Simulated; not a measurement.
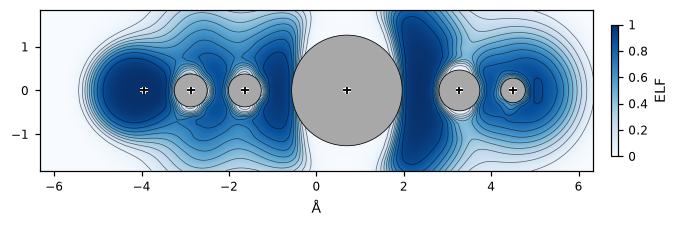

The ELF on a plane through atoms (crosses mark nuclei in the plane; grey discs cover the cores).

Theory: isolated molecule in a Gaussian basis; Kohn-Sham density functional theory, functional PBE0.

Candidates:
A. CH₃SeSi (SMILES C=[SiH][Se-]) (charge −1)
B. C₂HBNaO (SMILES C#[C][Na-][B]=O) (charge −1)
C. C₂F₂O (SMILES [O-]/C(F)=[C]/F) (charge −1, doublet)

### Which system is this?

Candidate B: C₂HBNaO on a plane that holds the molecular axis, which holds C, B, Na, O and H. B–O (1.23 Å): the ELF peaks at about 0.85 between the atoms: a polar covalent bond. C–C (1.24 Å): the ELF peaks at about 0.90 between the atoms: a short, multiple covalent bond.

Timing: 3 timed runs behind this (inputs of 5 to 6 atoms) needed 3.9 to 7.8 s of wall time each, on 2 threads of Arm Neoverse V1. The hosts were shared, and the program was a development build.
